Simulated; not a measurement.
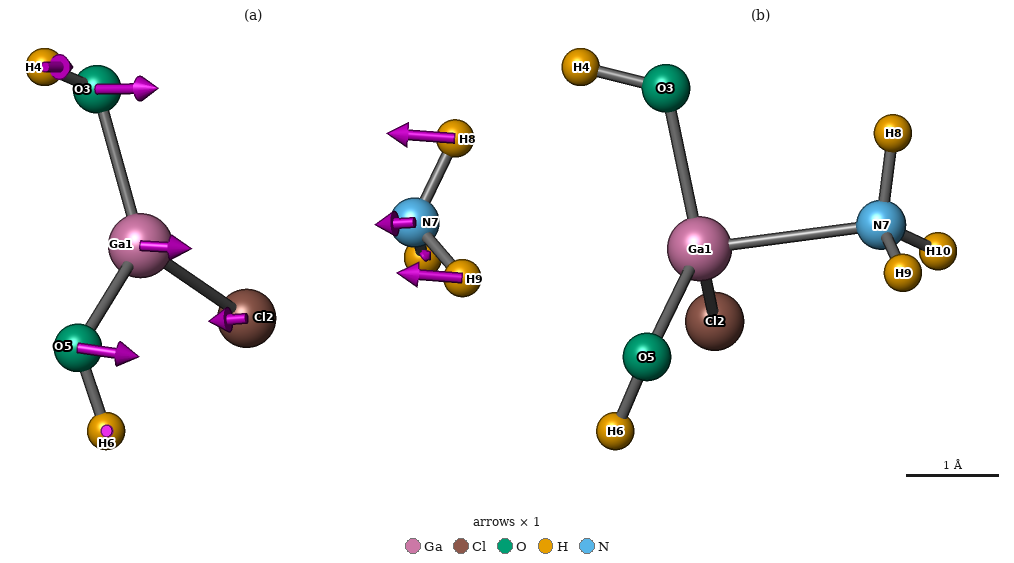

The structure of GaNH5O2Cl before (left) and after (right) a relaxation, at one scale. The purple arrows give the displacements, at their true length.

A ball-and-stick model, seen face on.

The run was meant to prepare an end point of a later path (reaction) calculation, from a guessed geometry; whether the relaxed structure still is that end point isn't judged here.

Level of theory: RKS PBE0-D4/def2-SVP. (no spin polarisation; force threshold 0.03 eV/Å; at most 50 steps)

Question: Describe what moved and what it gained.

Answer: The largest move after the best rigid fit is that of O3, 0.80 Å. By element the largest moves are O 0.80 Å, H 0.76 Å, Ga 0.59 Å, N 0.47 Å, Cl 0.46 Å. Among the contacts that change: Ga1–N7 3.108 → 2.060 Å, Ga1–O3 1.770 → 1.799 Å, Ga1–Cl2 2.214 → 2.186 Å, N7–H10 1.037 → 1.020 Å. New bonds form, among them: Ga1–N7 (3.11 → 2.06 Å). Among the angles between lasting bonds that change: Cl2–Ga1–O5 120.0° → 115.1°, Ga1–O3–H4 112.0° → 114.9°, O3–Ga1–O5 121.7° → 119.4°. Among other motions, groups turn about Ga1–O3 by about 85°, Ga1–O5 by about 30°. Over 10 accepted moves (11 points after the start) the energy falls by 23.2 kcal/mol. The largest force component goes from 0.92 to 0.027 eV/Å. The line search rejected the trial step at point 8 of the run, counted from 0.

Limits of the set-up: the start holds two separate molecules, 2.6 Å apart at their closest, whose relative position is a soft coordinate.

Run time: the PBE0-D4/def2-SVP relaxation behind this (10 atoms in its input) needed 30 s of wall time on 4 threads of Arm Neoverse V1, with a peak memory of 0.3 GiB. Launch command: `dft run input.yaml --threads 4 --pin off --max-ram 5120MiB --backend cpu --events-out ev --progress --plain --runs-dir out`. The host was shared, and the program was a development build.
